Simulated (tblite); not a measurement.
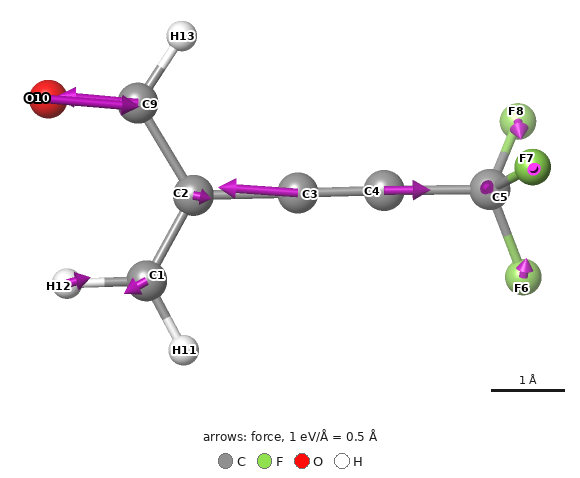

Starting geometry of C₆H₃F₃O with the computed forces as purple arrows. The picture is a ball-and-stick view, seen face on.

Theory: GFN2-xTB geometry optimisation, gas phase (tblite 0.8.0). 

Q: Is this structure relaxed? If not, where do the atoms go?

A: It isn't relaxed: the largest force vector, on O10, is 2.52 eV/Å. The final displacements have little in common with the starting forces (cosine between the two patterns 0.19). Over 42 geometry steps the energy falls by 2.46 kcal/mol. H13 moves most after the best rigid fit: 0.13 Å. Largest moves by element: H 0.13 Å, O 0.10 Å, F 0.08 Å, C 0.06 Å. Near-neighbour distances that change, for instance: C9–O10 1.235 → 1.199 Å, C2–C3 1.438 → 1.412 Å, C1–H12 1.099 → 1.078 Å, C5–F8 1.361 → 1.342 Å. Bond angles that change, for instance: C3–C2–C9 119.9° → 116.9°, C1–C2–C3 120.1° → 122.7°, H11–C1–H12 116.3° → 118.4°. Cost: 0.23 s on 1 thread of Arm Neoverse V1, on a shared host.
